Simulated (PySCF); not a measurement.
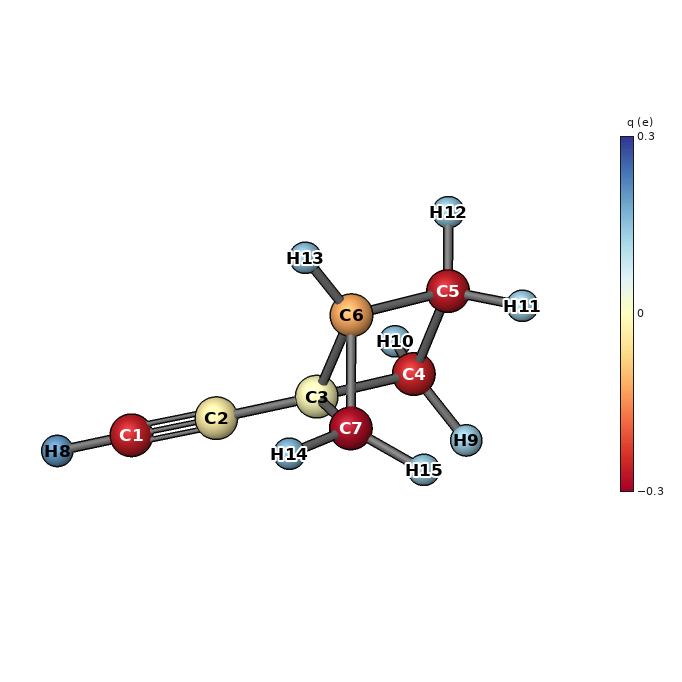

Atoms are coloured by their IAO charges. The computed structure is the end point of a GFN2-xTB optimisation. No frequency run is at hand to confirm it as a minimum. Level of theory: PBE0/pcSseg-1, gas phase (PySCF 2.14.0).

Which atom carries the highest charge (most positive or least negative)?

H8 (0.20 e).

And the lowest?

C7 (−0.28 e).

Give the IAO charges atom by atom.

```tsv
atom	value (e)
C1	−0.26
C2	−0.03
C3	−0.01
C4	−0.25
C5	−0.26
C6	−0.12
C7	−0.28
H8	0.20
H9	0.13
H10	0.15
H11	0.13
H12	0.14
H13	0.15
H14	0.16
H15	0.14
```

Timing: the PBE0/pcSseg-1 NMR shielding run behind this (15 atoms in its input) took 12 s on one thread (processor not recorded).
